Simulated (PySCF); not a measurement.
**NMR shielding calculation, with input and output: C₅H₅FO**

System: C₅H₅FO.
Method: GIAO PBE0/pcSseg-1 NMR shielding, non-relativistic, gas phase (PySCF 2.14.0).

The geometry comes from this level: GFN2-xTB. Figures and captions count atoms from 1; the log counts them from 0 in places.

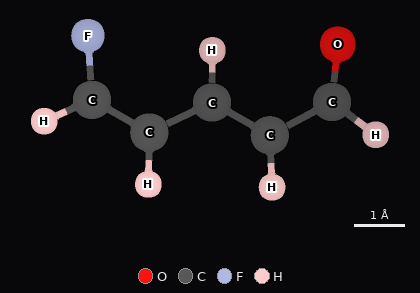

*The structure (ball-and-stick view, seen at a tilt).*

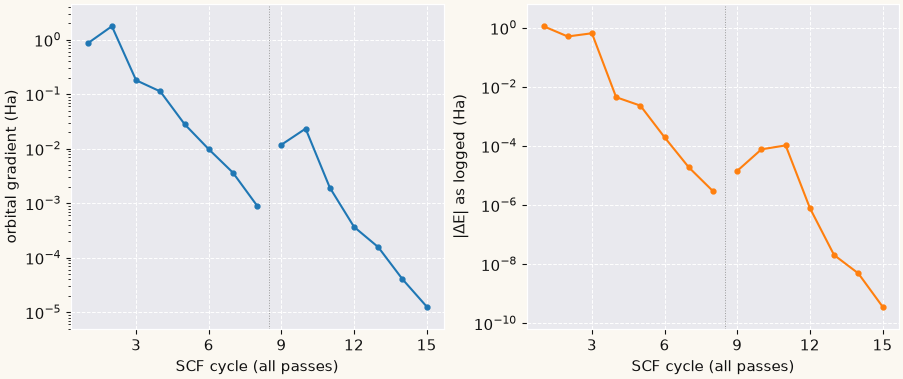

*Convergence of the self-consistent field: orbital gradient and size of the energy change against the SCF cycle. The dotted line marks the change from a coarse to the final integration grid.*

The first 8 cycles use a coarse grid, the final grid takes over at cycle 9, and the field converges after 15 cycles in all.

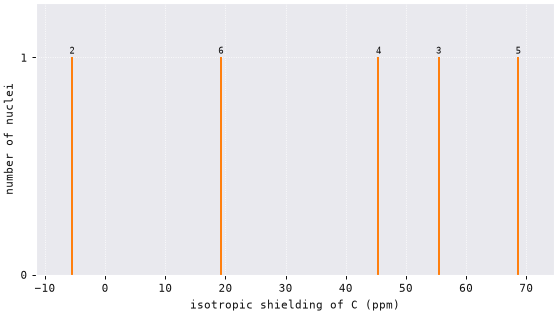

*Isotropic shieldings of the carbon nuclei in this fixed geometry, labelled by atom number; shielding grows to the right, so chemical shift grows to the left.*

The least shielded is C2 (−5.5 ppm), the most shielded C5 (68.6 ppm).

The input and output of the run follow.

### Input
```
{"job": {"xc": "PBE0", "basis": "pcSseg-1", "kind": "nmr", "pop": false}, "charge": 0, "multiplicity": 1}
O      2.751927     1.052509    -0.290871
C      2.437823     0.122095     0.410248
C      1.085222    -0.404556     0.559358
C      0.046495     0.134129    -0.103110
C     -1.305395    -0.338144     0.001083
C     -2.335162     0.197309    -0.655970
F     -2.196871     1.236230    -1.481495
H      3.197005    -0.414242     1.012949
H      0.951234    -1.246107     1.224148
H      0.231990     0.976541    -0.757549
H     -1.502635    -1.177941     0.650416
H     -3.360434    -0.138510    -0.595233
```

The first line tells a small driver script what to run in PySCF; the rest is the geometry in Å.

Run as:
```bash
OMP_NUM_THREADS=1 python <driver script> task.json out
```

### Output
```
coarse grid: 10704 points
cycle   1  E = -367.8982151423  dE =  1.128e+00  |g| = 8.570e-01  |ddm| = 3.186e+00
cycle   2  E = -367.3906515428  dE =  5.076e-01  |g| = 1.768e+00  |ddm| = 3.401e+00
cycle   3  E = -368.0427468526  dE = -6.521e-01  |g| = 1.804e-01  |ddm| = 2.751e+00
cycle   4  E = -368.0472107235  dE = -4.464e-03  |g| = 1.124e-01  |ddm| = 2.504e-01
cycle   5  E = -368.0495272262  dE = -2.317e-03  |g| = 2.832e-02  |ddm| = 1.046e-01
cycle   6  E = -368.0497231951  dE = -1.960e-04  |g| = 9.810e-03  |ddm| = 3.238e-02
cycle   7  E = -368.0497421092  dE = -1.891e-05  |g| = 3.636e-03  |ddm| = 1.111e-02
cycle   8  E = -368.0497450531  dE = -2.944e-06  |g| = 8.971e-04  |ddm| = 3.895e-03
final grid: 105712 points
cycle   9  E = -368.1078880689  dE = -1.431e-05  |g| = 1.184e-02  |ddm| = 2.617e-02
cycle  10  E = -368.1078112051  dE =  7.686e-05  |g| = 2.338e-02  |ddm| = 3.166e-02
cycle  11  E = -368.1079154591  dE = -1.043e-04  |g| = 1.933e-03  |ddm| = 2.324e-02
cycle  12  E = -368.1079162533  dE = -7.942e-07  |g| = 3.687e-04  |ddm| = 1.893e-03
cycle  13  E = -368.1079162736  dE = -2.031e-08  |g| = 1.567e-04  |ddm| = 4.168e-04
cycle  14  E = -368.1079162785  dE = -4.874e-09  |g| = 4.049e-05  |ddm| = 1.419e-04
cycle  15  E = -368.1079162788  dE = -3.658e-10  |g| = 1.273e-05  |ddm| = 4.363e-05
converged SCF energy = -368.1079162788

GIAO shielding tensors (ppm)
atom      isotropic    diamagn.    paramagn.     s11        s22        s33       span
  0 O     -337.458     402.820    -740.278   -988.798   -416.815    393.239   1382.036
  1 C       -5.528     242.539    -248.067    -95.338    -21.087     99.841    195.179
  2 C       55.407     258.287    -202.880    -39.614     72.151    133.685    173.299
  3 C       45.427     255.927    -210.499    -62.339     14.574    184.047    246.385
  4 C       68.643     257.332    -188.689    -33.982     91.946    147.964    181.946
  5 C       19.216     244.884    -225.668    -72.683     50.196     80.134    152.817
  6 F      271.572     475.202    -203.630    151.444    233.174    430.098    278.653
  7 H       21.793      25.692      -3.900     20.030     21.423     23.925      3.896
  8 H       25.559      33.384      -7.824     21.725     25.539     29.413      7.689
  9 H       23.548      32.768      -9.220     20.856     21.680     28.107      7.252
 10 H       25.940      32.082      -6.142     24.551     24.735     28.534      3.983
 11 H       24.594      27.523      -2.928     21.779     25.227     26.777      4.998
```

### Key numbers

- outcome: converged
- total energy: −368.107916 hartree
- HOMO: −7.26 eV
- LUMO: −2.36 eV
- dipole moment: 4.34 D
- isotropic shielding, O: −337.5 ppm
- isotropic shielding, C: −5.5 to 68.6 ppm
- isotropic shielding, F: 271.6 ppm
- isotropic shielding, H: 21.8 to 25.9 ppm
- hardware: 1 CPU thread, shared host
- wall time: 11 s
- peak memory: 0.72 GiB

Hardware used: one thread of Arm Neoverse V1. The machine was shared with other jobs.
